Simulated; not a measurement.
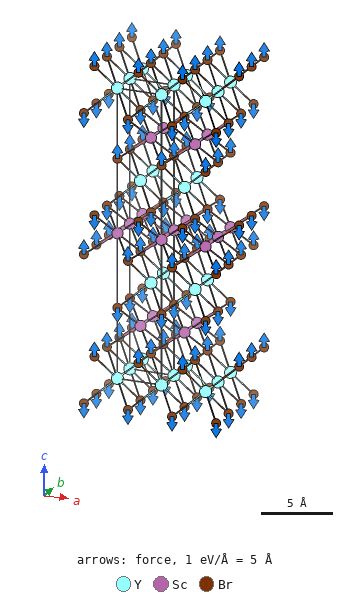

Starting geometry of crystalline YScBr2 (a generated structure, set up in R-3m) (coarse preliminary run) with the computed forces as blue arrows. The picture is a ball-and-stick view of the conventional cell (3 times the calculation's cell), repeated 2 × 2 × 1 with one cell outlined, seen slightly off an axis. Lengths and directions refer to the drawn axes.

Computed with DFT PBE, scalar-relativistic, plane waves, PAW.

The input:
```yaml
crystal:
  lattice:
    - [2.11104075, 1.21880994, 6.96983185]
    - [-2.11104075, 1.21880994, 6.96983185]
    - [0.0, -2.43761989, 6.96983185]
  atoms:
    - { symbol: "Y", position: [0.0, 0.0, 0.0] }
    - { symbol: Sc, position: [0.5, 0.5, 0.5] }
    - { symbol: Br, position: [0.24332, 0.24332, 0.24332] }
    - { symbol: Br, position: [0.75668, 0.75668, 0.75668] }
basis:
  ecutwfc: 420
kpoints:
  mp_grid: { grid: [6, 6, 6] }
hamiltonian:
  xc: pbe
scf:
  occupations: { method: gaussian, width: 0.1 }
  lower_state_search: "off"
output:
  forces: true
  stress: true
  eigenvalues: true
relax:
  adjacent_minimum: "off"
  f_tol: 0.04
  max_steps: 70
  cell: { stress_tol: 0.4 }
```

Launched with:
```bash
dft run input.yaml --threads 1 --pin off --max-ram 2560MiB --backend cpu --events-out ev --progress --plain --runs-dir out
```

Question: Is this structure relaxed? If not, where do the atoms go?

Answer: It isn't relaxed: the largest force vector, on Br atoms, is 0.22 eV/Å. Measured relative to the changing cell, the final displacements run against the starting forces (cosine between the two patterns −1.00). Over 11 accepted moves (13 points after the start) the energy falls by 248 meV per atom. The largest force component goes from 0.22 to 0.0094 eV/Å. Pressure: −4.36 GPa at the start and 0.05 GPa at the end. The SCF was repeated twice at an unchanged geometry on a basis and grid sized afresh for the cell, which shifted the energy by 10.7 meV per atom at most. The largest moves relative to the cell, 0.071 Å, are those of Br3 and Br4. Br3 goes along +c. Y and Sc stay in place. The drawn cell changes as follows: a = b 4.222 → 3.518 Å (−16.7 %), c 20.909 → 27.123 Å (+29.7 %); the volume changes by −9.9 %. Some distances before and after: Y1–Y1 4.222 → 3.518 Å, Y1–Br3 3.080 → 3.122 Å, Sc2–Br3 2.917 → 2.958 Å. Among the angles between lasting bonds that change: Br3–Sc2–Br3 92.7° → 73.0°, Br3–Sc2–Br4 87.3° → 107.0°, Sc2–Br4–Sc2 92.7° → 73.0°. The space group stays R-3m (No. 166). Cost: 61 s on 1 thread of Arm Neoverse V2 (shared host), peak memory 0.42 GiB.
